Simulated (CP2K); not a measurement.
**CH5FNSi (SMILES C[N][SiH2]F): PM3**

Aim: the vertical electron affinity of CH5FNSi at PM3, from 2 runs. 

Program for the calculation: CP2K 2026.2.

1 further run of the same task is left out (set aside as unsound or not needed).

## 1. The system as given

CH5FNSi: 9 atoms, total charge 0, spin state doublet. As SMILES, `C[N][SiH2]F`. Geometry: relaxed at GFN2-xTB. This is one conformer, not always the lowest.

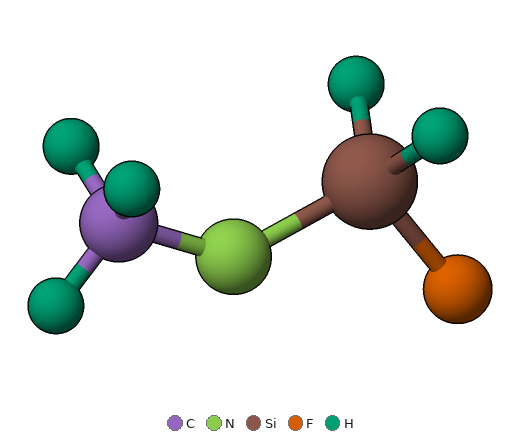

The structure, seen from a chosen angle (carbon purple, nitrogen green, silicon brown, fluorine orange, hydrogen teal).

## 2. Energy and forces at PM3

Contents of calc.inp:

```
&GLOBAL
  PROJECT_NAME calc
  RUN_TYPE ENERGY_FORCE
  PRINT_LEVEL MEDIUM
&END GLOBAL

&FORCE_EVAL
  METHOD QUICKSTEP
  &DFT
    CHARGE 0
    MULTIPLICITY 2
    UKS T
    &QS
      METHOD PM3
      EPS_DEFAULT 1.0E-10
      &SE
        &COULOMB
          CUTOFF [angstrom] 50
          RC_RANGE [angstrom] 0
        &END COULOMB
        &EXCHANGE
          CUTOFF [angstrom] 50
          RC_RANGE [angstrom] 0
        &END EXCHANGE
      &END SE
    &END QS
    &POISSON
      PERIODIC NONE
      POISSON_SOLVER ANALYTIC
    &END POISSON
    &SCF
      SCF_GUESS ATOMIC
      EPS_SCF 1.0E-06
      MAX_SCF 50
      &OT ON
        MINIMIZER DIIS
        PRECONDITIONER FULL_ALL
      &END OT
      &OUTER_SCF
        EPS_SCF 1.0E-06
        MAX_SCF 8
      &END OUTER_SCF
    &END SCF
    &PRINT
      &MOMENTS
        PERIODIC F
        REFERENCE COM
        MAX_MOMENT 1
      &END MOMENTS
      &MO_CUBES
        NLUMO 1
        NHOMO -1
        WRITE_CUBE F
      &END MO_CUBES
      &HIRSHFELD OFF
      &END HIRSHFELD
    &END PRINT
  &END DFT
  &SUBSYS
    &CELL
      ABC [angstrom] 18.3 20.3 18.7
      PERIODIC NONE
    &END CELL
    &COORD
      SCALED T
      C    0.48078251   0.56918325   0.48671310
      N    0.45978907   0.51022266   0.51826818
      Si   0.49510164   0.43395567   0.52467406
      F    0.43664372   0.39364384   0.57120401
      H    0.43846503   0.60635616   0.49604679
      H    0.53255027   0.58745271   0.50894091
      H    0.48893443   0.56399606   0.42879599
      H    0.56335628   0.43083645   0.56507567
      H    0.49960765   0.39905517   0.45646818
    &END COORD
  &END SUBSYS
  &PRINT
    &FORCES ON
    &END FORCES
  &END PRINT
&END FORCE_EVAL
```

Started as:

```bash
OMP_NUM_THREADS=1 cp2k.psmp -i calc.inp -o calc.out
```

Standard output:

```text
CP2K| version string:                                       CP2K version 2026.2
[...]
 GLOBAL| Method name                                                        CP2K
[...]
 GLOBAL| Run type                                                   ENERGY_FORCE
[...]
                             - Atoms:                                          9
[...]
                             - Spherical basis functions:                     21
[...]
 Number of electrons:                                                         13
[...]
     1 OT DIIS     0.15E+00    0.0     0.19715503       -28.2042937870 -2.82E+01
[...]
    11 OT DIIS     0.15E+00    0.0     0.00000067       -32.0334741350 -1.54E-09
  *** SCF run converged in    11 steps ***
  Core-core repulsion energy [eV]:                           1348.24573133890772
  Core Hamiltonian energy [eV]:                             -1421.16918229538192
  Two-electron integral energy [eV]:                        -1597.50341998183376
  Electronic energy [eV]:                                   -2219.92089228629857
  Total energy [eV]:                                         -871.67516094739119
  Atomic reference energy [eV]:                               868.64247972780493
  Heat of formation [kcal/mol]:                               -69.93529586413031
[...]
 SE_DIPOLE| Moment [Debye]         -2.14575849      -1.02673842       1.52843902
 SE_DIPOLE| Derivative [a.u.]       0.00000000       0.00000000       0.00000000
 *** WARNING in qs_scf_post_se.F:140 :: Printing of MO cube files not ***
 *** implemented for Semi-Empirical method.                           ***
 ENERGY| Total FORCE_EVAL ( QS ) energy [hartree]            -32.033474135165747
 FORCES| Atomic forces [hartree/bohr]
 FORCES|   Atom     x               y               z               |f|
 FORCES|      1  1.01301509E-02  1.49768599E-02 -1.00992438E-02   2.07104084E-02
 FORCES|      2 -2.61746771E-02  2.55510038E-02  6.98186574E-03   3.72386086E-02
 FORCES|      3  2.94812665E-03 -3.69058062E-02  9.75330914E-03   3.82865122E-02
 FORCES|      4 -5.36422037E-03 -2.23124868E-03  3.96684244E-03   7.03485393E-03
 FORCES|      5 -1.96994491E-03  2.00056830E-03  2.84630447E-04   2.82205084E-03
 FORCES|      6  1.27025242E-03  2.52120030E-04  2.22398442E-03   2.57356026E-03
 FORCES|      7 -9.84487711E-04 -9.94711924E-04 -2.41588695E-03   2.79198453E-03
 FORCES|      8  1.44340688E-02  1.05898217E-03  2.42942050E-03   1.46753491E-02
 FORCES|      9  5.71073131E-03 -3.70776751E-03 -1.31249219E-02   1.47859246E-02
 FORCES| Sum     2.91433544E-16  8.32667268E-17 -8.01442246E-16
 FORCES| Total atomic force                                       8.56841019E-16
[...]
```

It took 1.2 s on 1 thread of Arm Neoverse V1, shared host.

## 3. The singlet anion, same level

Contents of job.inp:

```
&global
  project_name job
  run_type ENERGY_FORCE
  print_level MEDIUM
&end

&force_eval
  method QS
  &dft
    charge -1
    &qs
      method PM3
      eps_default 1.0E-10
      &se
        &coulomb
          cutoff [angstrom] 50
          rc_range [angstrom] 0
        &end
        &exchange
          cutoff [angstrom] 50
          rc_range [angstrom] 0
        &end
      &end
    &end
    &poisson
      periodic NONE
      poisson_solver ANALYTIC
    &end
    ! SCF settings
    &scf
      scf_guess ATOMIC
      eps_scf 1.0E-06
      max_scf 80
      added_mos 2
      &diagonalization
        algorithm STANDARD
      &end
      &mixing
        method DIRECT_P_MIXING
        alpha 0.4
      &end
    &end
    ! extra output
    &print
      &moments
        periodic F
        reference COM
        max_moment 1
      &end
      &mo ON
        energies T
        occupation_numbers T
        ndigits 6
        &each
          qs_scf 0
        &end
        add_last NUMERIC
      &end
      &hirshfeld OFF
      &end
    &end
  &end
  ! structure
  &subsys
    ! vacuum box
    &cell
      abc 18.3 20.3 18.7
      periodic NONE
    &end
    &coord
      SCALED T
      C    0.48078251   0.56918325   0.48671310
      N    0.45978907   0.51022266   0.51826818
      Si   0.49510164   0.43395567   0.52467406
      F    0.43664372   0.39364384   0.57120401
      H    0.43846503   0.60635616   0.49604679
      H    0.53255027   0.58745271   0.50894091
      H    0.48893443   0.56399606   0.42879599
      H    0.56335628   0.43083645   0.56507567
      H    0.49960765   0.39905517   0.45646818
    &end
  &end
  &print
    &forces ON
    &end
  &end
&end
```

Started as:

```bash
OMP_NUM_THREADS=1 cp2k.psmp job.inp > job.out
```

Standard output:

```text
CP2K| version string:                                       CP2K version 2026.2
[...]
 GLOBAL| Method name                                                        CP2K
[...]
 GLOBAL| Run type                                                   ENERGY_FORCE
[...]
                             - Atoms:                                          9
[...]
                             - Spherical basis functions:                     21
[...]
 Number of electrons:                                                         26
[...]
     1 P_Mix/Diag. 0.40E+00    0.0     0.81344250       -27.2988719211 -2.73E+01
[...]
    18 DIIS/Diag.  0.20E-06    0.0     0.00000053       -32.0616322093 -2.04E-11
  *** SCF run converged in    18 steps ***
  Core-core repulsion energy [eV]:                           1348.24573133890772
  Core Hamiltonian energy [eV]:                             -1448.24834360810064
  Two-electron integral energy [eV]:                        -1544.87753768896550
  Electronic energy [eV]:                                   -2220.68711245258328
  Total energy [eV]:                                         -872.44138111367590
  Atomic reference energy [eV]:                               868.64247972780493
  Heat of formation [kcal/mol]:                               -87.60475405845195
[...]
 SE_DIPOLE| Moment [Debye]         -1.08606928       1.51846666       0.13908418
 SE_DIPOLE| Derivative [a.u.]       0.00000000       0.00000000       0.00000000
 ENERGY| Total FORCE_EVAL ( QS ) energy [hartree]            -32.061632209252465
 FORCES| Atomic forces [hartree/bohr]
 FORCES|   Atom     x               y               z               |f|
 FORCES|      1  1.92518016E-02 -5.98811382E-03 -7.96842217E-03   2.16791403E-02
 FORCES|      2 -4.47356334E-02  1.42488252E-02  2.01932914E-02   5.11084624E-02
 FORCES|      3  1.00132977E-02  1.24696632E-02 -9.65720266E-03   1.86820822E-02
 FORCES|      4 -1.43421775E-02 -9.99241401E-03  1.15318846E-02   2.09411259E-02
 FORCES|      5 -3.38506368E-03  8.15424937E-04  1.41394003E-03   3.75803145E-03
 FORCES|      6  4.71922119E-03  7.66099299E-03 -4.66385556E-04   9.00995992E-03
 FORCES|      7  1.05575879E-03  5.39828807E-03 -7.13586821E-03   9.00981441E-03
 FORCES|      8  1.96353702E-02 -9.09291494E-03  6.49438485E-03   2.25921646E-02
 FORCES|      9  7.78742506E-03 -1.55197516E-02 -1.44056223E-02   2.25616629E-02
 FORCES| Sum     2.77555756E-16 -3.05311332E-16 -6.93889390E-17
 FORCES| Total atomic force                                       4.18410124E-16
[...]
```

It took 0.28 s on 1 thread of Arm Neoverse V1, shared host.

## 4. What came out

At PM3:

| quantity | value |
| --- | --- |
| doublet CH5FNSi: total energy | -32.03347 Eh |
| doublet CH5FNSi: dipole moment | 2.83 D |
| doublet CH5FNSi: heat of formation at this unrelaxed shape | -69.9 kcal/mol |
| doublet CH5FNSi: largest force on an atom | 1.969 eV/Å |
| singlet anion: total energy | -32.06163 Eh |
| singlet anion: HOMO energy | -1.80 eV |
| singlet anion: LUMO energy | 5.90 eV |
| singlet anion: HOMO–LUMO gap | 7.69 eV |
| singlet anion: heat of formation at this unrelaxed shape | -87.6 kcal/mol |
| singlet anion: largest force on an atom | 2.628 eV/Å |
| vertical electron affinity (to the singlet anion) | 0.766 eV |

**Reading.** At fixed nuclei the extra electron is bound by 0.77 eV (73.9 kJ/mol). The largest force (doublet CH5FNSi) is 1.97 eV/Å: the shape isn't a stationary point for this species at this level. A minimal valence basis can't be trusted even for the sign of an electron affinity.
